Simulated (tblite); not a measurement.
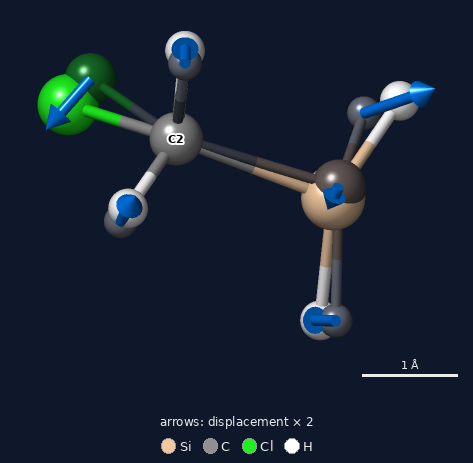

A relaxation of CH4ClSi (multiplicity 2). The starting structure is drawn faded, the final one solid; blue arrows show the displacements, 2 times their true length. The two geometries are superimposed by the best rigid fit.

A ball-and-stick model, seen from a free direction.

Theory: tblite, GFN2-xTB geometry optimisation, gas phase. 

Which element moves most?

Answer. Hydrogen: up to 0.55 Å, against 0.36 Å for chlorine.

What did the optimiser do to the structure, and how much energy did it gain?

Answer. Over 48 geometry steps the energy falls by 0.182 eV. An H atom moves most after the best rigid fit: 0.55 Å. By element the largest moves are H 0.55 Å, Cl 0.36 Å, Si 0.16 Å, C 0.02 Å. Near-neighbour distances that change, for instance: C–Cl 1.770 → 1.813 Å, C–H 1.118 → 1.087 Å, H–Si 1.479 → 1.455 Å. Bond angles that change, for instance: H–Si–H 104.9° → 115.6°, Cl–C–H 111.5° → 105.8°, C–Si–H 106.7° → 112.1°. Among other motions, groups turn about C–Si by about 35°.

Cost: the GFN2-xTB geometry optimisation behind this (7 atoms in its input) needed 0.15 s of wall time on one thread of Arm Neoverse V1, with a peak memory of 0.18 GiB. The host was shared with other jobs.
